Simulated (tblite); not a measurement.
# Geometry relaxation of C₅H₁₃AlO (part 2 of 2)

The same run, continued: C₅H₁₃AlO, SMILES C=[C](C)[AlH2-][O+](C)C; GFN2-xTB geometry optimisation, gas phase (tblite 0.8.0). 

Geometry of the input (Å):
```
C  2.9122  -0.8639  0.3369
C  1.8045  -0.1911  -0.0578
C  1.9451  1.1407  -0.7106
Al 0.0193  -0.9887  0.2611
O  -1.3212  0.1783  -0.3012
C  -2.4768  -0.5641  -0.6759
C  -1.6564  1.0671  0.7449
H  3.8989  -0.4383  0.1794
H  2.8325  -1.8337  0.8219
H  2.4253  1.8599  -0.0198
H  0.9385  1.5487  -0.9930
H  2.5404  1.0457  -1.6364
H  -0.0830  -2.3737  -0.5207
H  -0.1483  -1.2925  1.8274
H  -3.2766  0.1258  -1.0353
H  -2.2433  -1.2385  -1.5138
H  -2.8764  -1.1672  0.1739
H  -2.4235  1.7916  0.4095
H  -0.7721  1.6715  1.0527
H  -2.0443  0.5331  1.6535
```

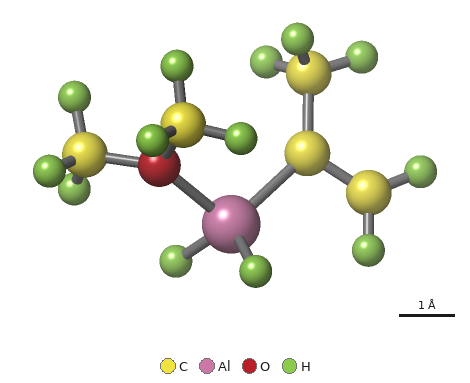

Fig. 1: The geometry at step 181 of the log (ball-and-stick view, seen at a tilt).

**Trajectory as extended XYZ, continued**
```
20
Properties=species:S:1:pos:R:3:forces:R:3 step=68 energy=-610.65283
C     2.7325   -0.7010    0.3086    0.0120  -0.0090  -0.0140
C     1.6865    0.0085   -0.1343    0.0180  -0.0030   0.0150
C     1.9549    1.3448   -0.7935   -0.0100  -0.0020   0.0070
Al    0.1864   -1.2417    0.3106   -0.0180  -0.0080   0.0000
O    -1.4265   -0.2672    0.0811   -0.0260  -0.0030   0.0150
C    -2.6068   -0.6181   -0.6068    0.0090  -0.0010  -0.0020
C    -1.5225    0.9284    0.8221    0.0010  -0.0010  -0.0010
H     3.7726   -0.4039    0.2302   -0.0060   0.0130  -0.0040
H     2.5580   -1.6564    0.7939   -0.0020   0.0050   0.0000
H     2.3209    2.0552   -0.0507   -0.0150   0.0180  -0.0080
H     1.0535    1.7576   -1.2451   -0.0140  -0.0030  -0.0040
H     2.7152    1.2557   -1.5701    0.0030  -0.0240   0.0190
H    -0.1938   -2.3965   -0.6835   -0.0070   0.0010  -0.0130
H     0.0530   -1.5802    1.8420   -0.0030   0.0150  -0.0060
H    -2.8761    0.1493   -1.3395    0.0180   0.0000   0.0310
H    -2.3906   -1.5550   -1.1182   -0.0030   0.0040   0.0020
H    -3.4353   -0.7648    0.0934    0.0240   0.0170  -0.0240
H    -1.7032    1.7834    0.1646   -0.0040  -0.0050  -0.0230
H    -0.5628    1.0479    1.3258    0.0210   0.0000   0.0100
H    -2.3210    0.8647    1.5662    0.0030  -0.0130  -0.0010
20
Properties=species:S:1:pos:R:3:forces:R:3 step=90 energy=-610.66540
C     2.7837   -0.6803    0.2998   -0.0120   0.0170   0.0190
C     1.6796   -0.0416   -0.1030   -0.0340   0.0240   0.0280
C     1.8385    1.2949   -0.7960   -0.0090   0.0340  -0.0200
Al    0.1806   -1.2990    0.3435   -0.0130  -0.0380  -0.1020
O    -1.4179   -0.2937    0.1314    0.0170   0.0330  -0.0030
C    -2.5747   -0.5526   -0.6316   -0.0220   0.0020  -0.0070
C    -1.4658    0.9147    0.8555    0.0140   0.0490   0.0250
H     3.7946   -0.3119    0.1703    0.0340  -0.0040  -0.0190
H     2.6938   -1.6307    0.8124   -0.0010  -0.0270   0.0140
H     1.9536    2.0900   -0.0538   -0.0240  -0.0580  -0.0410
H     0.9632    1.5286   -1.4050    0.0550  -0.0090   0.0080
H     2.7225    1.3038   -1.4363   -0.0360   0.0240   0.0280
H    -0.2222   -2.4085   -0.7008   -0.0070   0.0120   0.0450
H     0.0442   -1.6748    1.8596    0.0000   0.0070   0.0300
H    -2.7050    0.2004   -1.4149    0.0120   0.0240   0.0330
H    -2.4327   -1.5297   -1.0899    0.0360  -0.0050   0.0110
H    -3.4620   -0.5710    0.0072   -0.0070  -0.0110   0.0070
H    -1.5854    1.7676    0.1807    0.0060  -0.0080   0.0030
H    -0.5134    0.9945    1.3824    0.0080  -0.0220  -0.0250
H    -2.2806    0.9100    1.5854   -0.0170  -0.0440  -0.0350
20
Properties=species:S:1:pos:R:3:forces:R:3 step=136 energy=-610.68692
C     2.8166   -0.6469    0.2986    0.0090   0.0040   0.0080
C     1.6681   -0.1113   -0.1265    0.0050   0.0010   0.0010
C     1.7225    1.2057   -0.8688    0.0010  -0.0080   0.0040
Al    0.1685   -1.3560    0.3643   -0.0150  -0.0120   0.0220
O    -1.3837   -0.2808    0.1560   -0.0060   0.0000  -0.0050
C    -2.5207   -0.4462   -0.6596    0.0070  -0.0010  -0.0020
C    -1.4032    0.8939    0.9334   -0.0020  -0.0080  -0.0020
H     3.7937   -0.1992    0.1498    0.0100  -0.0130  -0.0050
H     2.8116   -1.5879    0.8366   -0.0190   0.0120   0.0070
H     1.3288    2.0055   -0.2395   -0.0080   0.0180   0.0110
H     1.1085    1.1627   -1.7685    0.0040  -0.0100  -0.0140
H     2.7425    1.4678   -1.1517    0.0130   0.0010  -0.0150
H    -0.2977   -2.4842   -0.6243   -0.0100   0.0120  -0.0060
H     0.0309   -1.6740    1.9003    0.0160   0.0090  -0.0220
H    -2.6262    0.3934   -1.3529    0.0020   0.0010  -0.0010
H    -2.3645   -1.3670   -1.2184    0.0000  -0.0120   0.0020
H    -3.4247   -0.5319   -0.0497   -0.0040  -0.0010  -0.0070
H    -1.3978    1.7800    0.2925   -0.0110   0.0140   0.0120
H    -0.4977    0.8710    1.5401    0.0110  -0.0020   0.0060
H    -2.2807    0.9160    1.5852   -0.0030  -0.0080   0.0060
20
Properties=species:S:1:pos:R:3:forces:R:3 step=159 energy=-610.69315
C     2.7903   -0.6286    0.3274   -0.0040   0.0030   0.0110
C     1.6752   -0.0730   -0.1577   -0.0080  -0.0120   0.0020
C     1.7942    1.1913   -0.9760   -0.0070  -0.0230  -0.0050
Al    0.1743   -1.3105    0.3456    0.0180  -0.0090  -0.0020
O    -1.4032   -0.2712    0.1822    0.0020   0.0050  -0.0030
C    -2.5203   -0.4183   -0.6636   -0.0030   0.0020  -0.0050
C    -1.4635    0.8476    1.0355    0.0020   0.0020   0.0070
H     3.7908   -0.2334    0.1854   -0.0050   0.0010   0.0110
H     2.7255   -1.5378    0.9154   -0.0010   0.0030   0.0020
H     1.2459    2.0069   -0.5008    0.0120  -0.0040   0.0040
H     1.3588    1.0352   -1.9629   -0.0050   0.0080  -0.0180
H     2.8350    1.4958   -1.0982   -0.0050   0.0140  -0.0030
H    -0.3037   -2.4332   -0.6460    0.0010   0.0070   0.0030
H     0.0772   -1.6328    1.8828    0.0060  -0.0130  -0.0110
H    -2.6260    0.4488   -1.3217   -0.0020   0.0110   0.0000
H    -2.3348   -1.3109   -1.2586    0.0030  -0.0040  -0.0030
H    -3.4361   -0.5485   -0.0799    0.0030   0.0060   0.0070
H    -1.4949    1.7784    0.4617   -0.0110  -0.0130  -0.0090
H    -0.5529    0.8154    1.6352    0.0050   0.0110   0.0080
H    -2.3366    0.7894    1.6912   -0.0010   0.0050   0.0020
20
Properties=species:S:1:pos:R:3:forces:R:3 step=181 energy=-610.69544
C     2.7699   -0.6072    0.3646    0.0000   0.0050   0.0050
C     1.6736   -0.0786   -0.1877    0.0000   0.0200   0.0080
C     1.8088    1.1742   -1.0193   -0.0010   0.0190  -0.0050
Al    0.1789   -1.3202    0.3101   -0.0090  -0.0240  -0.0260
O    -1.3987   -0.2664    0.1960   -0.0170  -0.0130  -0.0070
C    -2.5133   -0.4069   -0.6542   -0.0200   0.0000  -0.0120
C    -1.4712    0.8419    1.0621    0.0040  -0.0070  -0.0020
H     3.7716   -0.2035    0.2648    0.0060   0.0040   0.0060
H     2.6833   -1.5051    0.9673    0.0120  -0.0060   0.0070
H     1.2534    1.9941   -0.5585   -0.0060  -0.0140  -0.0140
H     1.3918    1.0120   -2.0136    0.0050   0.0050   0.0110
H     2.8508    1.4828   -1.1220   -0.0020  -0.0140  -0.0120
H    -0.3213   -2.4283   -0.6899   -0.0030   0.0260   0.0090
H     0.1159   -1.6698    1.8391   -0.0080  -0.0100   0.0250
H    -2.6190    0.4663   -1.3040    0.0080   0.0090  -0.0090
H    -2.3252   -1.2947   -1.2554    0.0000  -0.0010  -0.0130
H    -3.4315   -0.5415   -0.0756   -0.0020  -0.0050   0.0240
H    -1.5358    1.7746    0.4951    0.0190   0.0120  -0.0050
H    -0.5530    0.8256    1.6495    0.0160   0.0120   0.0050
H    -2.3342    0.7615    1.7288   -0.0050  -0.0180   0.0040
20
Properties=species:S:1:pos:R:3:forces:R:3 step=204 energy=-610.71337
C     2.6661   -0.3309    0.6417   -0.0320   0.0260  -0.0090
C     1.6613   -0.1036   -0.2081    0.0290  -0.0300   0.0200
C     1.7981    0.9807   -1.2484    0.0130   0.0100   0.0190
Al    0.1660   -1.4054    0.1263   -0.0090  -0.0150   0.0050
O    -1.3674   -0.2738    0.1855    0.0140  -0.0170  -0.0170
C    -2.5242   -0.2574   -0.6197    0.0010  -0.0010   0.0090
C    -1.3414    0.7146    1.1885    0.0050  -0.0160  -0.0040
H     3.5963    0.2261    0.6634    0.0150  -0.0080  -0.0190
H     2.5742   -1.1206    1.3814   -0.0080   0.0220  -0.0020
H     1.0367    1.7491   -1.0956    0.0100  -0.0110  -0.0120
H     1.6429    0.5598   -2.2418   -0.0030   0.0080   0.0080
H     2.7806    1.4541   -1.2170    0.0110   0.0090  -0.0050
H    -0.4182   -2.3119   -1.0183    0.0000  -0.0090   0.0150
H     0.1130   -1.9466    1.6038   -0.0050  -0.0040  -0.0280
H    -2.6027    0.6838   -1.1717    0.0020   0.0080   0.0210
H    -2.4163   -1.0847   -1.3199   -0.0070   0.0100   0.0100
H    -3.4200   -0.4007   -0.0091   -0.0180  -0.0040  -0.0110
H    -1.3851    1.7166    0.7517    0.0010  -0.0110   0.0080
H    -0.3952    0.5814    1.7151    0.0020   0.0200  -0.0030
H    -2.1699    0.5802    1.8889   -0.0200   0.0130  -0.0040
20
Properties=species:S:1:pos:R:3:forces:R:3 step=227 energy=-610.71689
C     2.5901   -0.2145    0.7203   -0.0030   0.0050  -0.0010
C     1.6615   -0.0786   -0.2288    0.0090  -0.0020  -0.0030
C     1.8814    0.9198   -1.3381    0.0010   0.0030   0.0030
Al    0.1671   -1.4011    0.0505   -0.0050   0.0060   0.0040
O    -1.3783   -0.2866    0.1911   -0.0030   0.0010   0.0010
C    -2.5513   -0.2231   -0.5878   -0.0020  -0.0010  -0.0020
C    -1.3372    0.6471    1.2450   -0.0020   0.0020   0.0040
H     3.5116    0.3555    0.7681    0.0020  -0.0010   0.0010
H     2.4432   -0.9378    1.5165   -0.0010  -0.0030  -0.0020
H     1.1012    1.6835   -1.3197   -0.0030  -0.0010   0.0010
H     1.8211    0.4195   -2.3044   -0.0020  -0.0070   0.0030
H     2.8520    1.4124   -1.2574    0.0000   0.0000  -0.0020
H    -0.4280   -2.2526   -1.1281    0.0000   0.0000  -0.0070
H     0.1252   -2.0154    1.4976    0.0000   0.0020  -0.0020
H    -2.6494    0.7582   -1.0619    0.0020  -0.0050   0.0020
H    -2.4514   -0.9932   -1.3509    0.0000   0.0030   0.0000
H    -3.4354   -0.4215    0.0252    0.0040  -0.0030  -0.0010
H    -1.3838    1.6703    0.8613    0.0060   0.0030  -0.0020
H    -0.3851    0.4880    1.7526    0.0030   0.0060   0.0030
H    -2.1597    0.4808    1.9458   -0.0060  -0.0050  -0.0010
20
Properties=species:S:1:pos:R:3:forces:R:3 step=250 energy=-610.71709
C     2.5879   -0.2033    0.7278    0.0010   0.0000   0.0020
C     1.6661   -0.0753   -0.2285    0.0000  -0.0010   0.0000
C     1.8930    0.9091   -1.3485   -0.0010  -0.0010   0.0000
Al    0.1667   -1.3933    0.0420    0.0010  -0.0010  -0.0010
O    -1.3789   -0.2811    0.1929    0.0010   0.0010   0.0010
C    -2.5532   -0.2205   -0.5844    0.0000   0.0000   0.0010
C    -1.3439    0.6432    1.2555   -0.0010   0.0010   0.0000
H     3.5107    0.3645    0.7766   -0.0010   0.0000  -0.0010
H     2.4340   -0.9194    1.5293    0.0010   0.0010  -0.0010
H     1.1090    1.6690   -1.3484   -0.0010   0.0010  -0.0010
H     1.8429    0.3930   -2.3072    0.0000   0.0010   0.0000
H     2.8608    1.4068   -1.2670    0.0020  -0.0010   0.0010
H    -0.4260   -2.2327   -1.1474    0.0000   0.0010   0.0000
H     0.1210   -2.0190    1.4836    0.0010  -0.0010   0.0020
H    -2.6622    0.7656   -1.0456   -0.0010  -0.0010   0.0010
H    -2.4453   -0.9795   -1.3575    0.0000   0.0020   0.0010
H    -3.4341   -0.4372    0.0268   -0.0010   0.0010  -0.0010
H    -1.3946    1.6697    0.8808    0.0010  -0.0010  -0.0010
H    -0.3916    0.4853    1.7633   -0.0030   0.0000   0.0000
H    -2.1672    0.4660    1.9530    0.0010  -0.0010  -0.0010
```

**Results in brief**

- outcome: converged
- total energy: −610.7171 eV
- hardware: 1 CPU thread, shared host
- wall time: 3.6 s
- peak memory: 0.19 GiB

Hardware used: one thread of Intel Xeon Platinum 8259CL. The machine was shared with other jobs.
